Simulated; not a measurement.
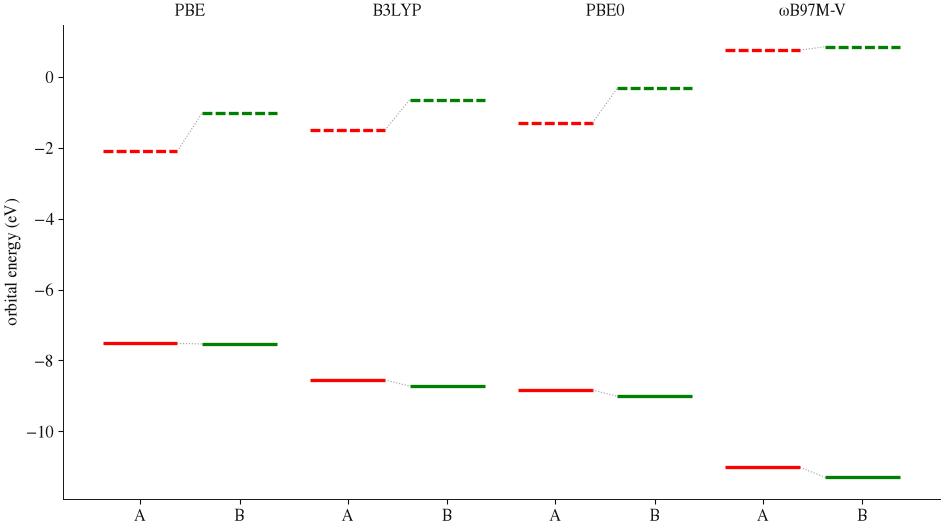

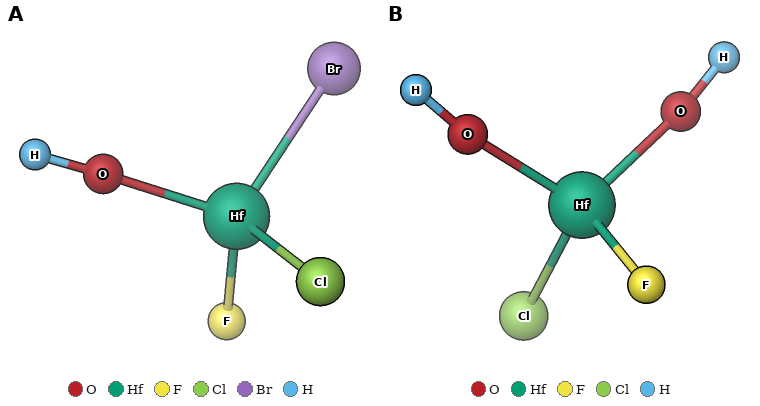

One change: A, HfHOBrClF (SMILES [OH][Hf@]([F])([Cl])[Br]), becomes B, HfH₂O₂ClF (SMILES [OH][Hf]([OH])([F])[Cl]). Br on Hf is replaced by OH. HOMO (solid) and LUMO (dashed) computed in def2-TZVPP at PBE0-D4/def2-TZVP geometries, both minima by their frequencies, gas phase. Empty levels above zero depend strongly on the basis.

Question: What does the change do to HOMO and LUMO?

Answer: PBE: the HOMO hardly moves, the LUMO rises by 1.08 eV, and the separation goes from 5.42 to 6.52 eV. B3LYP: the HOMO falls by 0.17 eV, the LUMO rises by 0.86 eV, and the separation goes from 7.05 to 8.08 eV. PBE0: the HOMO falls by 0.18 eV, the LUMO rises by 0.99 eV, and the separation goes from 7.54 to 8.70 eV. ωB97M-V: the HOMO falls by 0.28 eV, the LUMO rises by 0.10 eV, and the separation goes from 11.77 to 12.14 eV.

Question: Do the functionals agree on the effect?

Answer: They agree on the direction for both levels; the HOMO shift lies between −0.28 and −0.01 eV and the LUMO shift between 0.10 and 1.08 eV, while the separations themselves differ by up to 6.3 eV between functionals.

Caveats: core potentials past krypton; spin-orbit coupling is left out, and with Hf it can shift these values.
